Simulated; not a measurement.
Nudged elastic band, with input and output: SnH3Cl2OF

System: SnH3Cl2OF.
Method: RKS CAM-B3LYP-D4/def2-SVP.

It belongs to a series of runs on one base structure; here: band between the two ends. Figures and captions count atoms from 1; the log counts them from 0 in places.

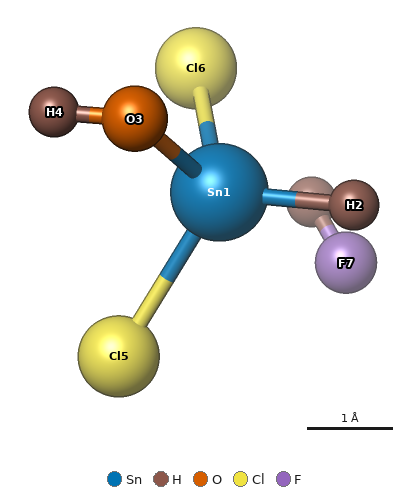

*The structure as given in the input (ball-and-stick view, seen at a tilt; atoms are numbered from 1 in the order of the input). Sticks mark near contacts.*

Bond lengths as drawn: Cl–Sn 2.33 to 2.38 Å, F–H 0.94 Å, H–O 0.97 Å, H–Sn 1.68 Å and O–Sn 1.96 Å.

Input file:
```yaml
crystal:
  periodic: [false, false, false]
  atoms:
    - { symbol: Sn, position_ang: [0.284173, 0.024666, 0.285633] }
    - { symbol: H, position_ang: [0.628947, 0.238665, 1.919186] }
    - { symbol: O, position_ang: [1.983967, -0.437463, -0.571154] }
    - { symbol: H, position_ang: [1.940108, -0.512871, -1.533886] }
    - { symbol: Cl, position_ang: [-0.574478, 1.822216, -0.918659] }
    - { symbol: Cl, position_ang: [-1.133922, -1.820532, -0.200188] }
    - { symbol: F, position_ang: [-2.150241, 0.25908, 1.559467] }
    - { symbol: H, position_ang: [-2.378957, -0.525862, 1.100101] }
basis:
  gaussian: { orbitals: def2-SVP }
hamiltonian:
  xc: cam_b3lyp
  dispersion: d4
neb:
  order_check: false
  images: 5
  f_tol: 0.03
  max_iterations: 60
  final_atoms:
    - { symbol: Sn, position_ang: [-0.68340678, -0.11139663, -0.81018649] }
    - { symbol: H, position_ang: [0.81536297, -0.05616008, 2.80823788] }
    - { symbol: O, position_ang: [1.18722719, -0.39633068, -0.36201773] }
    - { symbol: H, position_ang: [1.32019862, -0.35001624, 0.59758435] }
    - { symbol: Cl, position_ang: [-1.01504378, 1.84598608, -1.98233547] }
    - { symbol: Cl, position_ang: [-1.58118608, -1.9090545, -1.93865004] }
    - { symbol: F, position_ang: [-1.58593441, 0.05149558, 0.88126648] }
    - { symbol: H, position_ang: [0.14237927, -0.02662452, 2.44660102] }
  initial_path:
    images:
      - { positions_ang: [[0.284173, 0.024666, 0.285633], [0.628947, 0.238665, 1.919186], [1.983967, -0.437463, -0.571154], [1.940108, -0.512871, -1.533886], [-0.574478, 1.822216, -0.918659], [-1.133922, -1.820532, -0.200188], [-2.150241, 0.25908, 1.559467], [-2.378957, -0.525862, 1.100101]] }
      - { positions_ang: [[0.1872953, 0.01346238, 0.18703627], [0.45552397, 0.15954712, 1.97167191], [1.92306348, -0.32320807, -0.63516134], [1.98278499, -0.69542591, -1.31923498], [-0.74823805, 1.88228658, -0.86699652], [-1.17931441, -1.85595466, -0.37837233], [-2.10779841, 0.20151565, 1.30160459], [-1.91371986, -0.33432409, 1.37995242]] }
      - { positions_ang: [[0.09041759, 0.00225876, 0.08843954], [0.28210093, 0.08042925, 2.02415781], [1.86215997, -0.20895315, -0.69916868], [2.02546198, -0.87798081, -1.10458397], [-0.92199811, 1.94235715, -0.81533405], [-1.22470682, -1.89137733, -0.55655666], [-2.06535581, 0.1439513, 1.04374218], [-1.44848273, -0.14278618, 1.65980383]] }
      - { positions_ang: [[-0.00646011, -0.00894486, -0.01015719], [0.1086779, 0.00131137, 2.07664372], [1.80125645, -0.09469822, -0.76317603], [2.06813896, -1.06053572, -0.88993295], [-1.09575816, 2.00242773, -0.76367157], [-1.27009923, -1.92679999, -0.734741], [-2.02291322, 0.08638696, 0.78587977], [-0.98324559, 0.04875173, 1.93965525]] }
      - { positions_ang: [[-0.232109, -0.04309545, -0.27683362], [0.34423959, -0.01784578, 2.32050844], [1.59658003, -0.19524238, -0.62945659], [1.81882551, -0.82369589, -0.39409385], [-1.06885337, 1.95028051, -1.16989287], [-1.37379485, -1.92088483, -1.13604401], [-1.87725362, 0.0747565, 0.81767534], [-0.6080373, 0.02362631, 2.10863717]] }
      - { positions_ang: [[-0.45775789, -0.07724604, -0.54351006], [0.57980128, -0.03700293, 2.56437316], [1.39190361, -0.29578653, -0.49573716], [1.56951207, -0.58685607, 0.10174525], [-1.04194857, 1.89813329, -1.57611417], [-1.47749047, -1.91496966, -1.53734703], [-1.73159401, 0.06312604, 0.84947091], [-0.23282902, -0.0014991, 2.2776191]] }
      - { positions_ang: [[-0.68340678, -0.11139663, -0.81018649], [0.81536297, -0.05616008, 2.80823788], [1.18722719, -0.39633068, -0.36201773], [1.32019862, -0.35001624, 0.59758435], [-1.01504378, 1.84598608, -1.98233547], [-1.58118608, -1.9090545, -1.93865004], [-1.58593441, 0.05149558, 0.88126648], [0.14237927, -0.02662452, 2.44660102]] }
```

Machine: 4 threads of Arm Neoverse V1, 24 GiB of memory available, shared host.

Launched with:
```bash
dft run input.yaml --threads 4 --pin off --max-ram 5120MiB --backend cpu --events-out ev --progress --plain --runs-dir out
```

Output:
```
Engine: dft, aarch64-unknown-linux-gnu
Functional definition: CAM-B3LYP
  parameter alpha = 0.19
  parameter beta = 0.46
  parameter omega = 0.33/bohr
  parameter ac = 0.81
  exchange = (1 - alpha - beta)*b88_x + beta*b88_x_sr(omega) + alpha*exact_x + beta*exact_x_lr(omega)
  correlation = (1 - ac)*vwn5_c + ac*lyp_c
1149 factors; integrals over basis functions are off by at most 3.2e-4 eV
325 factors; integrals over basis functions are off by at most 8.1e-7 eV
mean field evaluation 1: about -35673.0657 eV, gradient 5.8e1 eV
mean field evaluation 2: about -35663.8645 eV, gradient 9.1e1 eV
mean field evaluation 4: about -35679.2222 eV, gradient 3.5e0 eV
mean field evaluation 8: about -35679.2764 eV, gradient 2.2e-1 eV
mean field evaluation 16: about -35679.2765 eV, gradient 7.4e-5 eV
mean field -35679.27654009 eV, -1311.1892285661 hartree, gradient 7.4e-5 eV, S^2 0.000000; 0 other end points of the search recorded, 0 dependent functions left out
the calculation of the forces begins
reference -35679.27666141 eV, -1311.1892330244 hartree; 38, 38 occupied and 67, 67 virtual orbitals, 1149 factors
1151 factors; integrals over basis functions are off by at most 2.8e-4 eV
325 factors; integrals over basis functions are off by at most 2.9e-6 eV
mean field evaluation 32: about -35679.1573 eV, gradient 7.8e-5 eV
mean field -35679.15727276 eV, -1311.1848455725 hartree, gradient 7.8e-5 eV, S^2 0.000000; 0 other end points of the search recorded, 0 dependent functions left out
[... from here on the field's lines of each further geometry are left out, up to the last ...]
NEB iter   1: max|band force component| = 8.658e1 eV/Å  barrier→ = 12.0567 eV  barrier← = 11.9321 eV  Δτ_max = 0.2000 Å  (200 SCF iters)
NEB iter   2: max|band force component| = 8.184e0 eV/Å  barrier→ = 2.0747 eV  barrier← = 1.9500 eV  Δτ_max = 0.2000 Å  (177 SCF iters)
NEB iter   3: max|band force component| = 1.981e0 eV/Å  barrier→ = 1.4483 eV  barrier← = 1.3236 eV  Δτ_max = 0.1921 Å  (175 SCF iters)
NEB iter   4: max|band force component| = 1.261e0 eV/Å  barrier→ = 1.3132 eV  barrier← = 1.1885 eV  Δτ_max = 0.1778 Å  (164 SCF iters)
NEB iter   5: max|band force component| = 1.758e1 eV/Å  barrier→ = 2.0765 eV  barrier← = 1.9519 eV  Δτ_max = 0.0919 Å  (169 SCF iters)
NEB iter   6: max|band force component| = 9.033e0 eV/Å  barrier→ = 1.4144 eV  barrier← = 1.2897 eV  Δτ_max = 0.1828 Å  (165 SCF iters)
NEB iter   7: max|band force component| = 3.869e0 eV/Å  barrier→ = 1.2282 eV  barrier← = 1.1035 eV  Δτ_max = 0.1974 Å  (164 SCF iters)
NEB iter   8: max|band force component| = 1.541e0 eV/Å  barrier→ = 1.0801 eV  barrier← = 0.9554 eV  Δτ_max = 0.2000 Å  (168 SCF iters)
NEB iter   9: max|band force component| = 2.578e0 eV/Å  barrier→ = 1.0057 eV  barrier← = 0.8810 eV  Δτ_max = 0.1025 Å  (170 SCF iters)
NEB iter  10: max|band force component| = 5.824e-1 eV/Å  barrier→ = 0.9737 eV  barrier← = 0.8490 eV  CI = image 3  Δτ_max = 0.2000 Å  (169 SCF iters)
NEB iter  11: max|band force component| = 8.004e-1 eV/Å  barrier→ = 0.8956 eV  barrier← = 0.7710 eV  CI = image 3  Δτ_max = 0.1954 Å  (164 SCF iters)
NEB iter  12: max|band force component| = 1.546e0 eV/Å  barrier→ = 0.9970 eV  barrier← = 0.8723 eV  CI = image 3  Δτ_max = 0.2000 Å  (164 SCF iters)
NEB iter  13: max|band force component| = 1.935e0 eV/Å  barrier→ = 1.2711 eV  barrier← = 1.1465 eV  CI = image 3  Δτ_max = 0.2000 Å  (163 SCF iters)
NEB iter  14: max|band force component| = 6.194e-1 eV/Å  barrier→ = 1.4628 eV  barrier← = 1.3381 eV  CI = image 3  Δτ_max = 0.1973 Å  (169 SCF iters)
NEB iter  15: max|band force component| = 3.131e-1 eV/Å  barrier→ = 1.4679 eV  barrier← = 1.3433 eV  CI = image 3  Δτ_max = 0.1305 Å  (161 SCF iters)
NEB iter  16: max|band force component| = 1.510e-1 eV/Å  barrier→ = 1.4471 eV  barrier← = 1.3224 eV  CI = image 3  Δτ_max = 0.0678 Å  (165 SCF iters)
NEB iter  17: max|band force component| = 1.156e-1 eV/Å  barrier→ = 1.4446 eV  barrier← = 1.3199 eV  CI = image 3  Δτ_max = 0.0592 Å  (168 SCF iters)
NEB iter  18: max|band force component| = 6.266e-2 eV/Å  barrier→ = 1.4424 eV  barrier← = 1.3177 eV  CI = image 3  Δτ_max = 0.0643 Å  (168 SCF iters)
NEB iter  19: max|band force component| = 6.781e-2 eV/Å  barrier→ = 1.4411 eV  barrier← = 1.3164 eV  CI = image 3  Δτ_max = 0.0320 Å  (165 SCF iters)
NEB iter  20: max|band force component| = 3.835e-2 eV/Å  barrier→ = 1.4397 eV  barrier← = 1.3150 eV  CI = image 3  Δτ_max = 0.0323 Å  (171 SCF iters)
NEB iter  21: max|band force component| = 2.891e-2 eV/Å  barrier→ = 1.4383 eV  barrier← = 1.3136 eV  CI = image 3  Δτ_max = 0.0323 Å  (163 SCF iters)
NEB iter  22: max|band force component| = 7.449e-2 eV/Å  barrier→ = 1.4372 eV  barrier← = 1.3126 eV  CI = image 3  Δτ_max = 0.0645 Å  (35 SCF iters)
NEB iter  23: max|band force component| = 3.071e-2 eV/Å  barrier→ = 1.4361 eV  barrier← = 1.3114 eV  CI = image 3  Δτ_max = 0.0792 Å  (166 SCF iters)
NEB iter  24: max|band force component| = 6.034e-2 eV/Å  barrier→ = 1.4358 eV  barrier← = 1.3112 eV  CI = image 3  Δτ_max = 0.0406 Å  (168 SCF iters)
NEB iter  25: max|band force component| = 1.512e-1 eV/Å  barrier→ = 1.4356 eV  barrier← = 1.3109 eV  CI = image 3  Δτ_max = 0.0201 Å  (170 SCF iters)
NEB iter  26: max|band force component| = 5.810e-2 eV/Å  barrier→ = 1.4348 eV  barrier← = 1.3101 eV  CI = image 3  Δτ_max = 0.0399 Å  (163 SCF iters)
NEB iter  27: max|band force component| = 5.041e-2 eV/Å  barrier→ = 1.4348 eV  barrier← = 1.3101 eV  CI = image 3  Δτ_max = 0.0399 Å  (146 SCF iters)
the calculation of the forces begins
reference -35679.13209595 eV, -1311.1839203417 hartree; 38, 38 occupied and 67, 67 virtual orbitals, 1152 factors
1151 factors; integrals over basis functions are off by at most 7.0e-4 eV
325 factors; integrals over basis functions are off by at most 9.6e-7 eV
mean field evaluation 1120: about -35677.8411 eV, gradient 1.3e-2 eV
mean field -35677.84110648 eV, -1311.1364773540 hartree, gradient 9.5e-6 eV, S^2 0.000000; 1 other end points of the search recorded, 0 dependent functions left out
the calculation of the forces begins
reference -35677.84122763 eV, -1311.1364818060 hartree; 38, 38 occupied and 67, 67 virtual orbitals, 1151 factors
NEB iter  28: max|band force component| = 2.424e-2 eV/Å  barrier→ = 1.4348 eV  barrier← = 1.3101 eV  CI = image 3  Δτ_max = 0.0000 Å  (297 SCF iters)
```

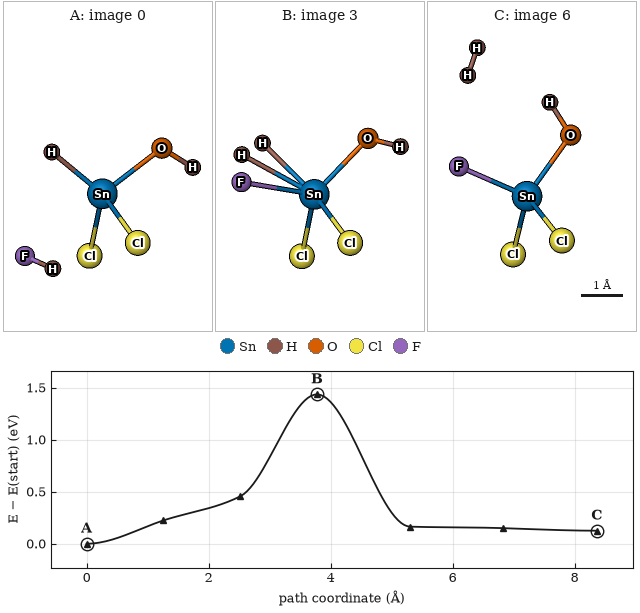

*Images of the last band (counted from 0; ball-and-stick, seen at a tilt) above the energy along the path; the line is a cubic interpolation that uses the forces.*

The highest image is number 3, 1.435 eV above the start and 1.310 eV above the end (the climbing image); the end lies 0.125 eV above the start. The path is 8.36 Å long. The band converged in 28 iterations.

```
Total energy: -35678.03709379 eV, -1311.1436797546 hartree
Atom 0 at    -0.292406    -0.020940    -0.083508 Å, force     0.001403    -0.001323    -0.002114 eV/Å
Atom 1 at     0.015852     0.736718     1.694135 Å, force     0.001519     0.001546    -0.000148 eV/Å
Atom 2 at     1.610798    -0.468060    -0.090107 Å, force    -0.002398    -0.000888    -0.001828 eV/Å
Atom 3 at     1.813575    -1.108091    -0.788433 Å, force     0.001663     0.000679     0.001632 eV/Å
Atom 4 at    -0.953060     1.990061    -1.026186 Å, force     0.000376     0.001287    -0.000801 eV/Å
Atom 5 at    -1.178091    -1.673221    -1.470126 Å, force    -0.000457     0.000990     0.000529 eV/Å
Atom 6 at    -1.616003    -0.577696     1.492798 Å, force    -0.001788    -0.003935     0.000265 eV/Å
Atom 7 at    -0.801067     0.169128     1.911926 Å, force    -0.000319     0.001645     0.002465 eV/Å
Dipole moment:     0.203793    -0.044590     0.065653 e Å
this run last wrote the band of iteration 28 to [file]; this run last wrote the band within `neb.f_tol` of iteration 21 to [file]
```

The last band as extended XYZ (Å, eV, eV/Å):
```
8
Properties=species:S:1:pos:R:3:forces:R:3 image=0 energy=-35679.47177
Sn    0.2842    0.0247    0.2856   -0.0031   0.0002  -0.0028
H     0.6289    0.2387    1.9192    0.0006   0.0007  -0.0002
O     1.9840   -0.4375   -0.5712   -0.0070  -0.0016  -0.0289
H     1.9401   -0.5129   -1.5339    0.0034   0.0011   0.0289
Cl   -0.5745    1.8222   -0.9187    0.0029   0.0015   0.0011
Cl   -1.1339   -1.8205   -0.2002    0.0033   0.0001   0.0032
F    -2.1502    0.2591    1.5595    0.0009  -0.0076  -0.0014
H    -2.3790   -0.5259    1.1001   -0.0010   0.0056   0.0002
8
Properties=species:S:1:pos:R:3:forces:R:3 image=1 energy=-35679.24816
Sn    0.1948    0.1201    0.0507    0.0380   0.0058   0.0090
H     0.3069    0.3598    1.7149    0.0377  -0.0120   0.0198
O     2.0156   -0.3414   -0.5113    0.0203   0.0120  -0.0382
H     2.0538   -0.8718   -1.3175    0.0055   0.0317  -0.0505
Cl   -0.5513    1.9899   -1.1198    0.0178  -0.0149  -0.0061
Cl   -1.0836   -1.6982   -0.6989    0.0014  -0.0201   0.1034
F    -2.2168    0.1622    1.5665   -0.0125   0.1195   0.0101
H    -2.1197   -0.6728    1.9560   -0.1083  -0.1219  -0.0475
8
Properties=species:S:1:pos:R:3:forces:R:3 image=2 energy=-35679.01671
Sn    0.0134    0.0755   -0.0546    0.0764   0.0188  -0.0108
H     0.1315    0.5073    1.5880    0.0320  -0.0612  -0.0235
O     1.8882   -0.3838   -0.3829    0.0980   0.0319  -0.0835
H     1.9993   -1.0451   -1.0776    0.0251   0.0189  -0.0955
Cl   -0.7337    1.9760   -1.1824    0.0487  -0.0063  -0.0320
Cl   -1.0962   -1.6974   -1.0895    0.0141  -0.0026   0.1112
F    -2.0783   -0.4013    1.6098   -0.0962   0.0571   0.0589
H    -1.5247    0.0167    2.2299   -0.1981  -0.0567   0.0752
8
Properties=species:S:1:pos:R:3:forces:R:3 image=3 energy=-35678.03697
Sn   -0.2924   -0.0209   -0.0835    0.0014  -0.0013  -0.0021
H     0.0159    0.7367    1.6941    0.0015   0.0015  -0.0001
O     1.6108   -0.4681   -0.0901   -0.0024  -0.0009  -0.0018
H     1.8136   -1.1081   -0.7884    0.0017   0.0007   0.0016
Cl   -0.9531    1.9901   -1.0262    0.0004   0.0013  -0.0008
Cl   -1.1781   -1.6732   -1.4701   -0.0005   0.0010   0.0005
F    -1.6160   -0.5777    1.4928   -0.0018  -0.0039   0.0003
H    -0.8011    0.1691    1.9119   -0.0003   0.0016   0.0025
8
Properties=species:S:1:pos:R:3:forces:R:3 image=4 energy=-35679.30812
Sn   -0.5834   -0.2688   -0.4160   -0.0091  -0.0060  -0.0041
H     0.3902    1.0047    2.2277    0.0051   0.0066   0.0109
O     1.2821   -0.6255    0.0084   -0.0039   0.0007   0.0038
H     1.6621   -1.3088   -0.5623   -0.0016  -0.0027   0.0027
Cl   -0.9432    1.9605   -0.8694   -0.0033  -0.0022   0.0014
Cl   -1.2459   -1.6088   -2.1836    0.0002  -0.0017  -0.0120
F    -1.6944   -0.7492    1.0696    0.0026  -0.0033  -0.0103
H    -0.2679    0.6437    2.3661    0.0101   0.0084   0.0077
8
Properties=species:S:1:pos:R:3:forces:R:3 image=5 energy=-35679.32253
Sn   -0.6295   -0.2172   -0.7488   -0.0001   0.0026  -0.0108
H     0.5964    0.6722    2.7239    0.0040  -0.0045   0.0004
O     1.2739   -0.5398   -0.5087   -0.0127  -0.0052  -0.0057
H     1.4678   -0.9323    0.3549    0.0055   0.0151   0.0249
Cl   -1.0474    1.9834   -1.2874    0.0015  -0.0027  -0.0029
Cl   -1.5424   -1.6388   -2.3187   -0.0061   0.0006  -0.0061
F    -1.4769   -0.6028    0.9331    0.0011  -0.0040  -0.0004
H    -0.0425    0.3231    2.4921    0.0067  -0.0019   0.0007
8
Properties=species:S:1:pos:R:3:forces:R:3 image=6 energy=-35679.34709
Sn   -0.6834   -0.1114   -0.8102    0.0008   0.0000  -0.0003
H     0.8154   -0.0562    2.8082   -0.0004  -0.0017  -0.0004
O     1.1872   -0.3963   -0.3620    0.0011   0.0010   0.0212
H     1.3202   -0.3500    0.5976   -0.0015   0.0002  -0.0201
Cl   -1.0150    1.8460   -1.9823   -0.0003   0.0004  -0.0008
Cl   -1.5812   -1.9091   -1.9386   -0.0001  -0.0006   0.0007
F    -1.5859    0.0515    0.8813   -0.0001   0.0006  -0.0006
H     0.1424   -0.0266    2.4466    0.0005   0.0000   0.0002
```

Results in brief:

| quantity | value |
| --- | --- |
| outcome | converged |
| highest image above the start | 1.435 eV |
| highest image above the end | 1.310 eV |
| wall time | 5 min (CPU time 18 min) |
| peak memory | 0.32 GiB |

Notes:

Whether the highest image is a saddle point, and of what order, was not checked.
